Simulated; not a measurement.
# H3NSi···NH3: what the fields show

| atom | x (Å) | y (Å) | z (Å) |
| --- | --- | --- | --- |
| Si | 0.0580 | 0.1299 | -0.7951 |
| N | 1.5334 | -0.1635 | 1.7612 |
| H | 0.9285 | -0.9656 | 1.5592 |
| H | 0.9469 | 0.6730 | 1.8396 |
| H | 2.1841 | -0.0420 | 0.9798 |
| H | -0.8646 | 1.0249 | 0.0735 |
| N | -0.9494 | -1.2812 | -0.5938 |
| H | -1.8187 | -1.3440 | -0.0621 |
| H | -0.7283 | -2.1610 | -1.0615 |

Method: RKS PBE-D4/6-31G* in the program.

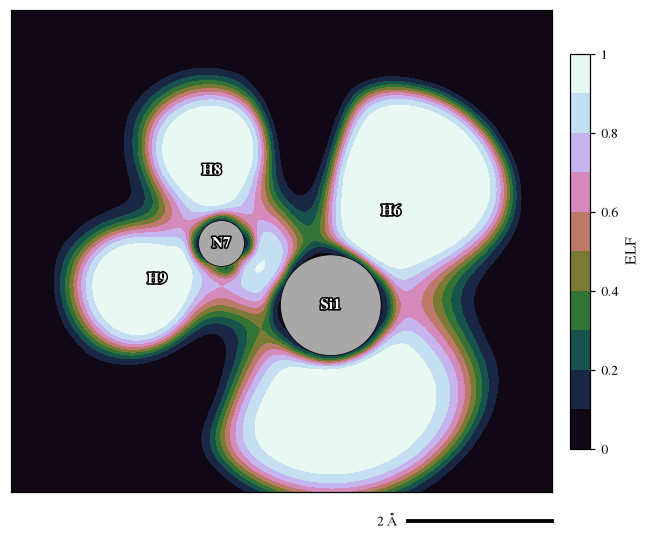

Figure 1. Electron localisation function on the plane of atoms H8, N7 and H9. Grey discs cover the atomic cores.

### What do the fields say about this system?

The plane passes through Si, H and N nuclei. Si–N (1.75 Å): the ELF peaks at about 0.90 between the atoms (a polar covalent bond). N–H (1.02 Å): the ELF climbs to about 1 towards the hydrogen, as it does in any bond to H (a covalent bond by its length). Si–H (1.55 Å): the ELF climbs to about 1 towards the hydrogen. The ELF also peaks beside Si1, away from the bonds: lone-pair regions.

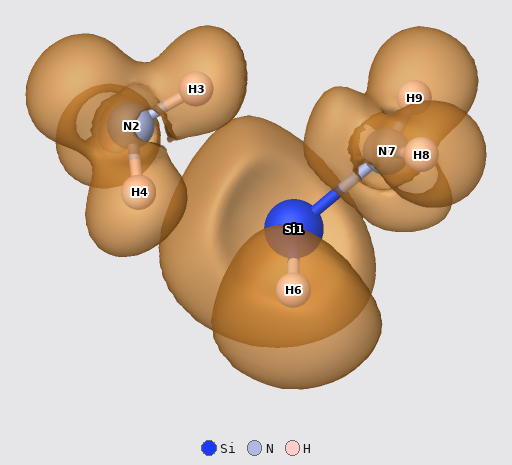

Figure 2. Isosurface of the ELF at 0.75 (orange), seen at a tilt. Core shells and regions of very low density are left out.

### What do the ELF domains correspond to?

The surface consists of one region around a hydrogen nucleus, one lobe on Si, pointing away from the bonds (lone pairs) and two joined regions spread over several atoms (H, N), in which their bonds and any lone pairs are merged.


Si1···N2 (2.97 Å): the ELF is about 0.15 at the midpoint.

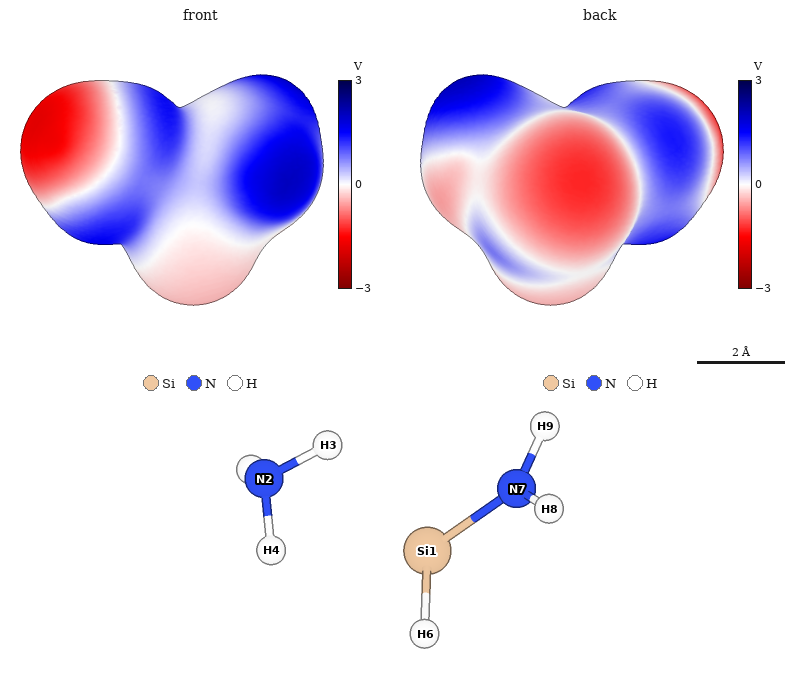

Figure 3. The electrostatic potential painted on the density surface at 0.002 e/bohr³, seen from the front and from behind; red is negative and blue positive. The bare structure is drawn below in the same view.

### Where is the surface potential most negative and most positive?

The most negative region (about −1.7 V) lies over N2, the most positive (about +2.0 V) over H8 and H9. N2 is a likely acceptor of a hydrogen bond.

Time and hardware: the PBE-D4/6-31G* relaxation behind this (9 atoms in its input) needed 16 s of wall time on one thread of Intel Xeon Platinum 8488C (Sapphire Rapids), with a peak memory of 0.13 GiB. Command: `dft run input.yaml --threads 1 --pin off --max-ram 2048MiB --backend cpu --events-out ev --progress --plain --runs-dir out`. The host was shared, so the time is rough. The program was a development build.
